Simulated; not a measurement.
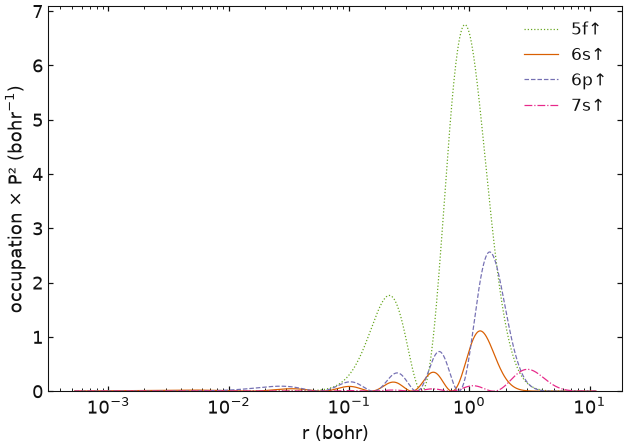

The curium ion Cm⁺; electrons: [Rn] 5f7 7s2 (high spin). All numbers are computed, not measured: scalar-relativistic Kohn-Sham, BLYP, spin-polarised, spherical densities, finite nucleus (the in-house radial solver).

The plot shows the radial probability densities P² of 6p up, 5f up, 7s up and 6s up, each times its occupation.

Q: Read the plot.

Answer: 5f up: outer maximum at 0.919 bohr, ⟨r⟩ = 1.21 bohr, 1 node, eigenvalue −15.8 eV; 6s up: outer maximum at 1.23 bohr, ⟨r⟩ = 1.34 bohr, 5 nodes, eigenvalue −64.9 eV; 6p up: outer maximum at 1.47 bohr, ⟨r⟩ = 1.66 bohr, 4 nodes, eigenvalue −34.5 eV; 7s up: outer maximum at 3.04 bohr, ⟨r⟩ = 3.44 bohr, 6 nodes, eigenvalue −10.6 eV.

Timing: the run behind this took 0.48 s on one thread (processor not recorded).
